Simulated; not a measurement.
# SbPb3: a trial structure relaxed

Aim: relax SbPb3 from this start, Cu3Au (L1_2) type (Pm-3m, No. 221), and see where it ends.

Program: an electronic-structure code. Level of theory: DFT PBE, scalar-relativistic, plane waves, PAW. These are calculated values, not measurements.

## 1. The starting structure

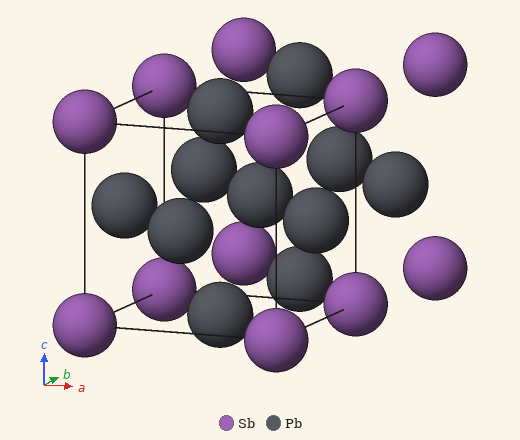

Start, viewed slightly off an axis; antimony purple, lead dark grey. 1×2×1 cells are drawn. Atoms on the faces are drawn again on the opposite ones.

Structure file:

```
Sb Pb
1.0
     4.94152    0.00000    0.00000
     0.00000    4.94152    0.00000
     0.00000    0.00000    4.94152
Sb Pb
1 3
Cartesian
  0.0000 0.0000 0.0000
  0.0000 2.4708 2.4708
  2.4708 0.0000 2.4708
  2.4708 2.4708 0.0000
```

## 2. Quick check of gap, pressure and forces

input.yaml reads:

```yaml
crystal:
  lattice:
    - [4.9415158464, 0.0, 0.0]
    - [0.0, 4.9415158464, 0.0]
    - [0.0, 0.0, 4.9415158464]
  atoms:
    - { symbol: Sb, position: [0.0, 0.0, 0.0] }
    - { symbol: Pb, position: [0.0, 0.5, 0.5] }
    - { symbol: Pb, position: [0.5, 0.0, 0.5] }
    - { symbol: Pb, position: [0.5, 0.5, 0.0] }
basis:
  ecutwfc: 420
kpoints:
  mp_grid: { grid: [4, 4, 4] }
hamiltonian:
  xc: pbe
scf:
  occupations: { method: gaussian, width: 0.1 }
  lower_state_search: "off"
output:
  forces: true
  stress: true
  eigenvalues: true
```

Run with:

```
dft run input.yaml --threads 1 --pin off --max-ram 2560MiB --backend cpu --events-out ev --progress --plain --runs-dir out
```

Output:

```text
[... 32 lines left out ...]
SCF 1 converged in 7 iterations: F = -42203.442018 eV  dr2 = 4.29e-8
SCF converged after 7 iterations
Free energy (F): -42203.442018 eV
Harris-Foulkes:  -42203.442019 eV  (|F-HF|=3.02e-8)
Internal energy: -42203.409904 eV  (E = F + TS)
E sigma→0 (E₀):  -42203.425961 eV
Entropy (-TS):   -0.032115 eV (-8.029 meV/atom)
Fermi energy:    11.005093 eV
--- Per-component energies (eV) ---
  E_band       = -272.405926
  E_kinetic    = 1072.685979
  E_local      = -4567.497983  (includes V_loc(G=0)·N_el)
  E_nonlocal   = 1410.401793
  E_hartree    = 1900.564405
  E_xc         = -801.315713
  E_vxc        = -494.270758  (∫ρ·V_xc dr)
  E_paw        = -35789.811877  (= ΣΔE_a)
  E_vpaw       = -1494.865212  (= ΣTr[D̂ρ^β])
  E_aug_tail   = 0.000146  (compensation charges beyond the density's cutoff)
  E_ewald      = -5428.436653
  E_smearing   = -0.032115  (= −TS)
  E_closure    = 0.000000  (closes the sum)
  Σ components = -42203.442018   (vs F -42203.442018, Δ=0.00e0)
--- Forces (eV/Å), atoms counted from 1 ---
  atom   1  Sb    -0.00000000    -0.00000000     0.00000000
  atom   2  Pb     0.00000000     0.00000000     0.00000000
  atom   3  Pb    -0.00000000    -0.00000000     0.00000000
  atom   4  Pb     0.00000000    -0.00000000    -0.00000000
  max |Σ_I F_I| component: 4.65e-29 eV/Å
--- Stress (GPa, compression-positive) ---
        1.950671      -0.000000       0.000000
       -0.000000       1.950671       0.000000
        0.000000      -0.000000       1.950671
  P = ⅓ Tr σ = 1.9507 GPa (19.507 kbar)
--- Band table (eV; the first three rows and the last of 10) ---
  k-point 0: bands = ["-18.0878", "-18.0878", "-18.0878", "-18.0869", "-18.0869", "-6.4733", "-6.4733", "-6.4733", "-6.4395", "-6.3603", "-6.3603", "-6.2472", "-6.2472", "-6.2472", "-6.1639", "-6.1639", "-6.1201", "-6.0618", "-6.0618", "-6.0618", "-1.0798", "3.5644", "4.0112", "4.0112", "7.1690", "7.1690", "7.1690", "11.9217", "11.9217", "11.9217", "12.8739", "12.8739", "12.8739", "15.7111", "15.7111"]
  k-point 1: bands = ["-18.0878", "-18.0878", "-18.0878", "-18.0868", "-18.0865", "-6.4654", "-6.4204", "-6.4204", "-6.4024", "-6.3550", "-6.3281", "-6.2552", "-6.2507", "-6.2507", "-6.1949", "-6.1635", "-6.1479", "-6.1236", "-6.1236", "-6.0618", "-0.6865", "2.3166", "3.7785", "4.0832", "7.6337", "7.6337", "9.1920", "10.9131", "10.9131", "11.1267", "11.5774", "12.9282", "12.9282", "15.6838", "16.2615"]
  k-point 2: bands = ["-18.0878", "-18.0878", "-18.0878", "-18.0868", "-18.0861", "-6.4569", "-6.3600", "-6.3333", "-6.3144", "-6.3144", "-6.2781", "-6.2682", "-6.2682", "-6.2639", "-6.2476", "-6.2244", "-6.2244", "-6.1947", "-6.1620", "-6.0618", "0.4153", "0.5548", "3.8162", "4.1608", "8.7164", "8.7164", "9.2694", "9.2694", "10.3056", "10.8073", "12.4706", "12.9003", "13.9037", "13.9037", "14.6332"]
  k-point 9: bands = ["-18.0881", "-18.0881", "-18.0881", "-18.0857", "-18.0857", "-6.4047", "-6.3807", "-6.3807", "-6.3807", "-6.3695", "-6.3695", "-6.3695", "-6.2149", "-6.2149", "-6.1976", "-6.1976", "-6.1976", "-6.1017", "-6.1017", "-6.1017", "2.1299", "2.5704", "2.5704", "2.5704", "6.2206", "6.2206", "6.2206", "6.5187", "14.7650", "14.7650", "14.7650", "16.3525", "16.3525", "16.4235", "16.4235"]
```

Wall time 2 s (1 thread of Intel Xeon 6975P-C (Granite Rapids), shared host); peak memory 0.4 GiB.

Read-out: pressure 2.0 GPa, largest force 0.00 eV/Å, gap on this mesh none (metal). By this gap the next run takes a mesh of 10×10×10.

## 3. Relaxing cell and atoms

input.yaml: that of step 2 with these lines changed.

```diff
@@ -13,3 +13,3 @@
 kpoints:
-  mp_grid: { grid: [4, 4, 4] }
+  mp_grid: { grid: [10, 10, 10] }
 hamiltonian:
@@ -18,3 +18,2 @@
   occupations: { method: gaussian, width: 0.1 }
-  lower_state_search: "off"
 output:
@@ -23 +22,6 @@
   eigenvalues: true
+relax:
+  adjacent_minimum: "off"
+  f_tol: 0.01
+  max_steps: 80
+  cell: { stress_tol: 0.05 }
```

Run with:

```
dft run input.yaml --threads 1 --pin off --max-ram 2560MiB --backend cpu --events-out ev --progress --plain --runs-dir out
```

Output:

```text
Warning: RAYON_NUM_THREADS=1 ignored (pool sized by the plan → 1); use --threads N
Engine: dft, x86_64-unknown-linux-gnu
Pseudopotentials: kind: paw
Pseudopotential: Sb, paw, valence charge 15, recommended cutoff 420 eV (normal), Sb.paw
Pseudopotential: Pb, paw, valence charge 14, recommended cutoff 420 eV (normal), Pb.paw
Functional definition: PBE
  parameter kappa = 0.804
  parameter beta = 0.06672455060314922
  exchange = pbe_x(kappa = kappa, mu = beta*pi^2/3)
  correlation = pbe_c(beta = beta)
Crystal: 4 atoms, lattice volume = 120.665 Å³
Basis set: ecut = 420 eV, 2373 PW (Γ), exchange–correlation on 72×72×72 points (8 copies of the dense FFT grid, shifted against one another)
Bands: 35, of which v1, the nominal top of the filled ones, is band 29 counted from 1 (28 counted from 0)
Symmetry: 48 space group operations
Space group: Pm-3m (ITA 221), of the structure as read, at distance tolerance 4.9e-5 Å
k-points: 56 of 1000
Non-local potential: Sb, projectors of the file, l = 0: 2, l = 1: 2, l = 2: 2, l = 3: 2
Non-local potential: Pb, projectors of the file, l = 0: 2, l = 1: 2, l = 2: 2, l = 3: 2
PAW form: soft (Blöchl's): semilocal exchange-correlation on the pseudo side does not see the compensation charge
PAW one-centre angular grid: Sb, 590 points (default); XC on 64 Gauss nodes
PAW one-centre angular grid: Pb, 590 points (default); XC on 64 Gauss nodes
Initial density: superposition of atomic densities (neutral atoms: chi_scale 0, normalization atom), corrected by the library's trained network
Initial wavefunctions: pseudopotential atomic-orbital guess
Functional: x = pbe(κ = 0.804, μ = 0.2195149727645171), c = pbe(β = 0.06672455060314922)
SCF iter   1: F=—  HF=-42203.567789 eV  |F-HF|=—  |Δ(HF+E_count)|=         —  Δρ=1.16e-3  dr2=2.95e-3  ethr=1.77e-3  ⟨swp⟩=8.6  Hψ=9631  notcnv=0
preconditioner: auto → Kerker (q_TF=auto, 2.408 Å⁻¹)  [metal: Δε(μ)=0.029 eV  Ē_g=15.247 eV  σ=0.100 eV  W_gap=0.16  n_scr=26 (ndim 8)  ℏωp=23.2 eV  f_vac=0.000  D(μ)=1.92/eV (n_scr^D=6)]
SCF iter   2: F=—  HF=-42203.565926 eV  |F-HF|=—  |Δ(HF+E_count)|=   1.86e-3  Δρ=7.26e-4  dr2=9.35e-4  ethr=5.18e-6  ⟨swp⟩=2.0  Hψ=3856  notcnv=0
SCF iter   3: F=—  HF=-42203.565837 eV  |F-HF|=—  |Δ(HF+E_count)|=   8.88e-5  Δρ=2.68e-4  dr2=1.50e-4  ethr=1.64e-6  ⟨swp⟩=2.3  Hψ=2755  notcnv=0
SCF iter   4: F=—  HF=-42203.565821 eV  |F-HF|=—  |Δ(HF+E_count)|=   1.57e-5  Δρ=1.43e-4  dr2=2.40e-5  ethr=2.63e-7  ⟨swp⟩=2.0  Hψ=2243  notcnv=0
SCF iter   5: F=—  HF=-42203.565841 eV  |F-HF|=—  |Δ(HF+E_count)|=   2.02e-5  Δρ=6.89e-5  dr2=3.41e-6  ethr=4.21e-8  ⟨swp⟩=2.0  Hψ=3469  notcnv=0
SCF iter   6: F=—  HF=-42203.565840 eV  |F-HF|=—  |Δ(HF+E_count)|=   8.50e-7  Δρ=2.63e-5  dr2=5.22e-7  ethr=5.98e-9  ⟨swp⟩=2.0  Hψ=3258  notcnv=0
SCF iter   7: F=-42203.565840 eV  HF=-42203.565840 eV  |F-HF|=3.46e-8  |Δ(HF+E_count)|=   2.03e-7  Δρ=7.71e-6  dr2=4.03e-8  ethr=1.75e-10  ⟨swp⟩=9.0  Hψ=8943  notcnv=0
SCF 1 converged in 7 iterations: F = -42203.565840 eV  dr2 = 4.03e-8
relax step   1: F+E_penalty+E_count = -42203.56584024 eV  Δ(F+E_penalty+E_count) = +0.000e0 eV  max|allowed force component| = 1.054e-28 eV/Å  Δτ_max = 0.0000 Å  P = +1.655 GPa  Ω = 120.665 Å³  (7 SCF iters, dr2 threshold 1.00e-7 eV, accepted)
Crystal: 4 atoms, lattice volume = 126.053 Å³
Basis set: ecut = 420 eV, 2517 PW (Γ), exchange–correlation on 72×72×72 points (8 copies of the dense FFT grid, shifted against one another)
Initial density: handed on by an earlier stage of this run
Initial wavefunctions: those handed on with the density
iter 1 solved again at ethr=1.19e-6 eV; its pass at ethr=3.10e-3 eV (dr2=6.79e-4 eV) is discarded
SCF iter   1: F=—  HF=-42203.586407 eV  |F-HF|=—  |Δ(HF+E_count)|=         —  Δρ=5.24e-4  dr2=7.26e-4  ethr=1.19e-6  ⟨swp⟩=3.0  Hψ=12798  notcnv=0
preconditioner: auto → Kerker (q_TF=auto, 2.390 Å⁻¹)  [metal: Δε(μ)=0.038 eV  Ē_g=15.132 eV  σ=0.100 eV  W_gap=0.21  n_scr=26 (ndim 8)  ℏωp=22.7 eV  f_vac=0.000  D(μ)=1.86/eV (n_scr^D=6)]
SCF iter   2: F=—  HF=-42203.586283 eV  |F-HF|=—  |Δ(HF+E_count)|=   1.24e-4  Δρ=2.88e-4  dr2=1.92e-4  ethr=1.19e-6  ⟨swp⟩=2.2  Hψ=3278  notcnv=0
SCF iter   3: F=—  HF=-42203.586277 eV  |F-HF|=—  |Δ(HF+E_count)|=   5.90e-6  Δρ=8.80e-5  dr2=8.94e-6  ethr=3.37e-7  ⟨swp⟩=2.8  Hψ=3284  notcnv=0
SCF iter   4: F=—  HF=-42203.586280 eV  |F-HF|=—  |Δ(HF+E_count)|=   3.05e-6  Δρ=2.28e-5  dr2=1.06e-6  ethr=1.57e-8  ⟨swp⟩=1.9  Hψ=2183  notcnv=0
SCF iter   5: F=-42203.586281 eV  HF=-42203.586281 eV  |F-HF|=1.21e-8  |Δ(HF+E_count)|=   3.33e-7  Δρ=7.62e-6  dr2=1.04e-7  ethr=7.02e-10  ⟨swp⟩=6.5  Hψ=8410  notcnv=0
SCF 2 converged in 5 iterations: F = -42203.586281 eV  dr2 = 1.04e-7
relax step   2: F+E_penalty+E_count = -42203.58628068 eV  Δ(F+E_penalty+E_count) = -2.044e-2 eV  max|allowed force component| = 1.285e-28 eV/Å  Δτ_max = 0.0000 Å  P = -0.314 GPa  Ω = 126.053 Å³  energy of the carried Pulay correction = -8.315e-4 eV  (5 SCF iters, dr2 threshold 4.00e-7 eV, accepted)
Crystal: 4 atoms, lattice volume = 125.163 Å³
Basis set: ecut = 420 eV, 2469 PW (Γ), exchange–correlation on 72×72×72 points (8 copies of the dense FFT grid, shifted against one another)
iter 1 solved again at ethr=4.66e-7 eV; its pass at ethr=3.10e-3 eV (dr2=2.66e-4 eV) is discarded
SCF iter   1: F=—  HF=-42203.587341 eV  |F-HF|=—  |Δ(HF+E_count)|=         —  Δρ=8.08e-5  dr2=1.67e-5  ethr=4.66e-7  ⟨swp⟩=3.0  Hψ=10386  notcnv=0
preconditioner: auto → Kerker (q_TF=auto, 2.393 Å⁻¹)  [metal: Δε(μ)=0.033 eV  Ē_g=15.139 eV  σ=0.100 eV  W_gap=0.18  n_scr=26 (ndim 8)  ℏωp=22.8 eV  f_vac=0.000  D(μ)=1.89/eV (n_scr^D=6)]
SCF iter   2: F=—  HF=-42203.587345 eV  |F-HF|=—  |Δ(HF+E_count)|=   3.96e-6  Δρ=4.33e-5  dr2=4.34e-6  ethr=2.93e-8  ⟨swp⟩=2.5  Hψ=3284  notcnv=0
SCF iter   3: F=-42203.587345 eV  HF=-42203.587345 eV  |F-HF|=3.96e-8  |Δ(HF+E_count)|=   3.30e-7  Δρ=1.26e-5  dr2=1.59e-7  ethr=4.32e-10  ⟨swp⟩=5.5  Hψ=9846  notcnv=0
SCF 3 converged in 3 iterations: F = -42203.587345 eV  dr2 = 1.59e-7
relax step   3: F+E_penalty+E_count = -42203.58734476 eV  Δ(F+E_penalty+E_count) = -1.064e-3 eV  max|allowed force component| = 4.253e-29 eV/Å  Δτ_max = 0.0000 Å  P = -0.019 GPa  Ω = 125.163 Å³  energy of the carried Pulay correction = -6.971e-4 eV  (3 SCF iters, dr2 threshold 2.46e-7 eV, accepted)
Initial wavefunctions: pseudopotential atomic-orbital guess (no wavefunctions were taken with the density)
iter 1 solved again at ethr=8.84e-8 eV; its pass at ethr=3.10e-3 eV (dr2=5.04e-5 eV) is discarded
SCF iter   1: F=—  HF=-42203.588026 eV  |F-HF|=—  |Δ(HF+E_count)|=         —  Δρ=5.15e-5  dr2=5.88e-7  ethr=8.84e-8  ⟨swp⟩=3.5  Hψ=15068  notcnv=0
preconditioner: auto → Kerker (q_TF=auto, 2.393 Å⁻¹)  [metal: Δε(μ)=0.032 eV  Ē_g=15.141 eV  σ=0.100 eV  W_gap=0.18  n_scr=26 (ndim 8)  ℏωp=22.8 eV  f_vac=0.000  D(μ)=1.89/eV (n_scr^D=6)]
SCF iter   2: F=—  HF=-42203.588040 eV  |F-HF|=—  |Δ(HF+E_count)|=   1.40e-5  Δρ=2.63e-5  dr2=1.55e-7  ethr=1.03e-9  ⟨swp⟩=2.2  Hψ=3467  notcnv=0
SCF iter   3: F=—  HF=-42203.588042 eV  |F-HF|=—  |Δ(HF+E_count)|=   1.77e-6  Δρ=4.96e-6  dr2=2.08e-8  ethr=2.73e-10  ⟨swp⟩=2.0  Hψ=3265  notcnv=0
SCF iter   4: F=—  HF=-42203.588042 eV  |F-HF|=—  |Δ(HF+E_count)|=   3.18e-8  Δρ=1.34e-6  dr2=2.98e-9  ethr=3.65e-11  ⟨swp⟩=2.1  Hψ=2481  notcnv=0
SCF iter   5: F=—  HF=-42203.588042 eV  |F-HF|=—  |Δ(HF+E_count)|=  7.42e-10  Δρ=5.50e-7  dr2=4.10e-10  ethr=5.22e-12  ⟨swp⟩=2.0  Hψ=3518  notcnv=0
SCF iter   6: F=-42203.588042 eV  HF=-42203.588042 eV  |F-HF|=1.46e-11  |Δ(HF+E_count)|=  2.26e-10  Δρ=9.88e-8  dr2=9.67e-12  ethr=1.00e-12  ⟨swp⟩=5.2  Hψ=8541  notcnv=0
SCF 4 converged in 6 iterations: F = -42203.588042 eV  dr2 = 9.67e-12
relax step   4: F+E_penalty+E_count = -42203.58804197 eV  Δ(F+E_penalty+E_count) = -6.972e-4 eV  max|allowed force component| = 7.777e-29 eV/Å  Δτ_max = 0.0000 Å  P = -0.020 GPa  Ω = 125.163 Å³  stress off target by 2.01e-2 GPa  SCF on the basis re-selected at this cell (its energy is not comparable with the rows above)  (6 SCF iters)
basis re-selected at this cell: Δ(F+E_penalty+E_count) = -6.972e-4 eV, ΔP = -0.001 GPa vs the last step (what re-selecting the basis moved, of the pressure what is left beyond the Pulay correction that the steps carried, after the strain that the cell walked since its last selection, with what the two solves' SCF thresholds leave and, on support functions, any second-order correction that the steps lacked; it is no measure of the basis error at this ecutwfc). This SCF's stress stands 2.01e-2 GPa from its target on what of the cell is left free (relax.cell.stress_tol is 5.00e-2 GPa) and its largest allowed force component is 7.78e-29 eV/Å (relax.f_tol is 1.00e-2 eV/Å): within both
SCF converged after 6 iterations
Free energy (F): -42203.588042 eV
Harris-Foulkes:  -42203.588042 eV  (|F-HF|=1.46e-11)
Internal energy: -42203.578614 eV  (E = F + TS)
E sigma→0 (E₀):  -42203.583328 eV
Entropy (-TS):   -0.009428 eV (-2.357 meV/atom)
Fermi energy:    10.310762 eV
--- Per-component energies (eV) ---
  E_band       = -301.373441
  E_kinetic    = 1070.368451
  E_local      = -4668.794216  (includes V_loc(G=0)·N_el)
  E_nonlocal   = 1410.260950
  E_hartree    = 1937.184636
  E_xc         = -800.185535
  E_vxc        = -492.750426  (∫ρ·V_xc dr)
  E_paw        = -35789.798470  (= ΣΔE_a)
  E_vpaw       = -1494.827674  (= ΣTr[D̂ρ^β])
  E_aug_tail   = 0.000141  (compensation charges beyond the density's cutoff)
  E_ewald      = -5362.614572
  E_smearing   = -0.009428  (= −TS)
  E_closure    = 0.000000  (closes the sum)
  Σ components = -42203.588042   (vs F -42203.588042, Δ=0.00e0)
--- Forces (eV/Å), atoms counted from 1 ---
  atom   1  Sb     0.00000000     0.00000000    -0.00000000
  atom   2  Pb     0.00000000    -0.00000000    -0.00000000
  atom   3  Pb     0.00000000     0.00000000     0.00000000
  atom   4  Pb    -0.00000000     0.00000000     0.00000000
  max |Σ_I F_I| component: 2.55e-29 eV/Å
--- Stress (GPa, compression-positive) ---
       -0.020120      -0.000000       0.000000
        0.000000      -0.020120       0.000000
        0.000000       0.000000      -0.020120
  P = ⅓ Tr σ = -0.0201 GPa (-0.201 kbar)
--- Band table (eV; the first three rows and the last of 56) ---
  k-point 0: bands = ["-18.6188", "-18.6188", "-18.6186", "-18.6186", "-18.6186", "-6.9709", "-6.9709", "-6.9709", "-6.9365", "-6.8743", "-6.8743", "-6.7726", "-6.7726", "-6.7726", "-6.6941", "-6.6941", "-6.6616", "-6.6030", "-6.6030", "-6.6030", "-1.3688", "2.9850", "3.4298", "3.4298", "6.7870", "6.7870", "6.7870", "11.3631", "11.3631", "11.3631", "12.2979", "12.2979", "12.2979", "15.1022", "15.1022"]
  k-point 1: bands = ["-18.6188", "-18.6187", "-18.6186", "-18.6186", "-18.6186", "-6.9696", "-6.9629", "-6.9629", "-6.9308", "-6.8735", "-6.8694", "-6.7739", "-6.7731", "-6.7731", "-6.6986", "-6.6940", "-6.6658", "-6.6124", "-6.6124", "-6.6030", "-1.3082", "2.8344", "3.2692", "3.4420", "6.8595", "6.8595", "7.1879", "11.1777", "11.2386", "11.2386", "11.9671", "12.1979", "12.1979", "15.2337", "15.6045"]
  k-point 2: bands = ["-18.6188", "-18.6186", "-18.6186", "-18.6186", "-18.6186", "-6.9661", "-6.9399", "-6.9399", "-6.9148", "-6.8713", "-6.8555", "-6.7774", "-6.7744", "-6.7744", "-6.7119", "-6.6937", "-6.6779", "-6.6391", "-6.6391", "-6.6030", "-1.1267", "2.2373", "3.1968", "3.4746", "7.0743", "7.0743", "8.1114", "10.7458", "10.7458", "10.7889", "11.3544", "12.2263", "12.2263", "15.3800", "15.5635"]
  k-point 55: bands = ["-18.6189", "-18.6189", "-18.6189", "-18.6178", "-18.6178", "-6.9093", "-6.8858", "-6.8858", "-6.8858", "-6.8821", "-6.8821", "-6.8821", "-6.7441", "-6.7441", "-6.7233", "-6.7233", "-6.7233", "-6.6413", "-6.6413", "-6.6413", "1.6322", "2.0788", "2.0788", "2.0788", "5.8739", "5.8739", "5.8739", "6.1743", "14.0591", "14.0591", "14.0591", "15.6233", "15.6233", "15.6840", "15.6840"]
--- Relaxed structure (3 steps of the walk, 3 accepted, 1 SCFs on fresh bases) ---
  F+E_penalty+E_count = -42203.58804197 eV   max|allowed force component| = 7.777e-29 eV/Å   (the final SCF, on the basis selected at the relaxed cell)
  cell:  # Å, volume = 125.1628 Å³
    - [5.002169256357382, -3.851859888774472e-34, -2.567906592516314e-34]
    - [-8.9876730738071e-34, 5.002169256357382, -2.567906592516314e-34]
    - [0.0, -2.567906592516314e-34, 5.002169256357382]
  atoms:
    - { symbol: Sb, position: [2.111117490290255e-35, -2.02992066348912e-37, -2.435904796508184e-36] }
    - { symbol: Pb, position: [-5.034203246172743e-35, 0.5, 0.5] }
    - { symbol: Pb, position: [0.5, 4.0598413274230815e-37, 0.5] }
    - { symbol: Pb, position: [0.5, 0.5, -2.4359047965377203e-36] }
```

Wall time 42 s (1 thread of Intel Xeon 6975P-C (Granite Rapids), shared host); peak memory 0.53 GiB.

The steps of the relaxation:

```csv
step,energy from step 1 (eV/cell),largest force component (eV/Å),pressure (GPa),volume (Å³)
1,0.0000,0.0000,1.66,120.66
2,-0.0204,0.0000,-0.31,126.05
3,-0.0215,0.0000,-0.02,125.16
4,-0.0222,0.0000,-0.02,125.16
```

Step 1 is the start. Step 4 repeats the geometry before it on a plane-wave basis chosen anew for that cell, so its energy need not be comparable with the rows above.

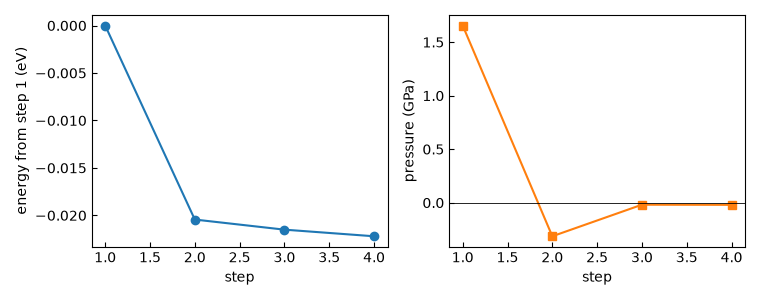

Energy and pressure along the relaxation.

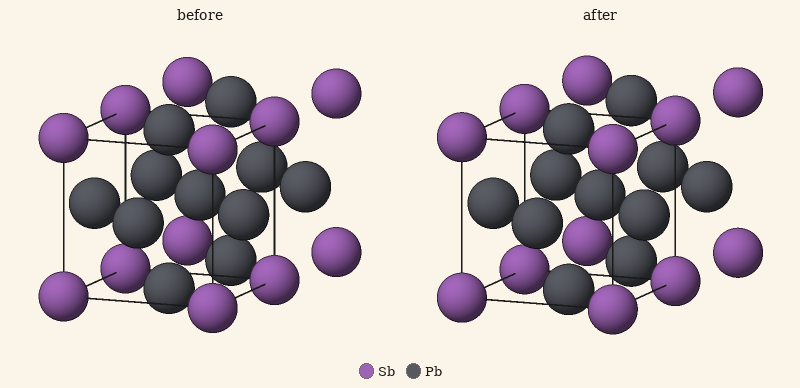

The structure before (left) and after (right) the relaxation, drawn at the same scale. The change is too small to see at this scale.

|  | before | after | change |
| --- | --- | --- | --- |
| a (Å) | 4.942 | 5.002 | +1.2 % |
| b (Å) | 4.942 | 5.002 | +1.2 % |
| c (Å) | 4.942 | 5.002 | +1.2 % |
| volume (Å³/atom) | 30.17 | 31.29 | +3.7 % |
| shortest distance (Å) | 3.494 | 3.537 | +1.2 % |
| space group (0.01 Å) | Pm-3m | Pm-3m | same |

The run keeps the 48 symmetry operations of the start, so it could not have lowered the symmetry.

[end of part 1 of 2]
